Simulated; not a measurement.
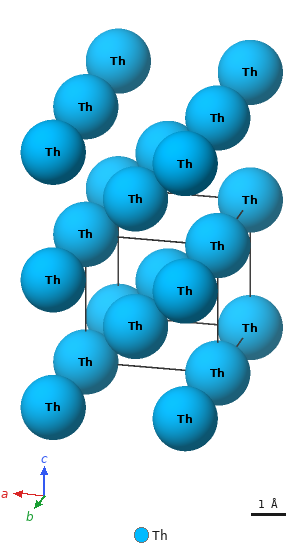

Reference structure: crystalline Th (set up in Im-3m). A spheres-only model of the conventional cell (2 times the calculation's cell), repeated 1 × 2 × 2 with one cell outlined, seen from a free direction. Lengths and directions refer to the drawn axes.

Computed with an electronic-structure code, DFT, r2SCAN, all-electron PAW with datasets made for the crystal, scalar-relativistic. Settings: plane-wave cutoff 320 eV; k-point mesh 13 × 13 × 13; occupations fermi dirac; smearing width 0.05 eV; no spin polarisation.

Change: All lengths are scaled by +1.3 % (volume +4.0 %), the atoms keeping their fractional coordinates. No relaxation follows.

Input file:
```yaml
crystal:
  lattice:
    - [-2.0451784887, 2.0451784887, 2.0451784887]
    - [2.0451784887, -2.0451784887, 2.0451784887]
    - [2.0451784887, 2.0451784887, -2.0451784887]
  atoms:
    - { symbol: Th, position: [0.0, 0.0, 0.0] }
kpoints:
  mp_grid: { grid: [13, 13, 13] }
scf:
  occupations: { method: fermi_dirac, width: 0.05 }
hamiltonian:
  xc: r2scan
  pseudopotentials: { kind: all_electron, datasets: crystal }
output:
  forces: true
  stress: true
  eigenvalues: true
  efg: { contact_densities: true }
```

### What is the effect?

The energy rises by 16.3 meV per atom. Pressure: −0.9 GPa before, −2.9 GPa after. All forces vanish by symmetry. Near-neighbour distances before and after: Th–Th 3.496 → 3.542 Å. The space group stays Im-3m (No. 229).

Time and hardware: of two timed runs behind this, the shorter took 42 s of wall time and the longer 46 s, on one thread (processor not recorded). The program was a development build.
